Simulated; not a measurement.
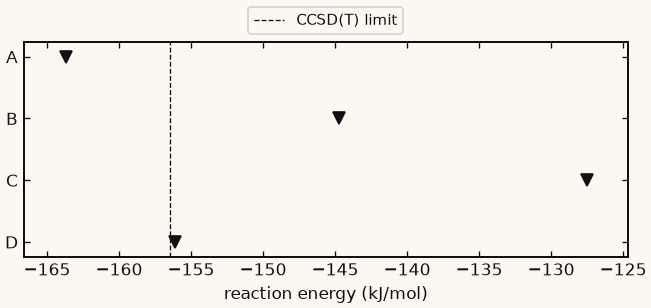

Electronic reaction energy of C₂H₅CdF (C[CH2][Cd][F]) + HBr (Br) → CdBrF ([F][Cd][Br]) + C₂H₆ (CC) (SMILES in brackets) at several levels (functionals in def2-TZVPP unless a basis is named), isolated molecules at PBE0-D4 triple-zeta geometries, minima by their frequencies, no zero-point or thermal terms. The line is frozen-core CCSD(T) at the basis limit (MP2 extrapolated from triple and quadruple zeta, plus CCSD(T) less MP2 in a smaller set). The distance of SCS-MP2/def2-TZVPP to the limit includes basis error. Core potentials past Kr. The limit lies 11.5 kJ/mol from CCSD(T)/def2-TZVPP, so the line itself is uncertain by a part of that.

Question: The letters stand for CCSD/def2-limit, LDA (SPW92), PBE0 and SCS-MP2/def2-TZVPP. Which is which?

Answer: A: CCSD/def2-limit (−163.7 kJ/mol); B: SCS-MP2/def2-TZVPP (−144.7 kJ/mol); C: LDA (SPW92) (−127.5 kJ/mol); D: PBE0 (−156.1 kJ/mol).

Caveats: no scalar relativity up to krypton; outer-core shells are correlated without core-valence functions, which makes the correlated values less sure; one conformer of each flexible molecule.
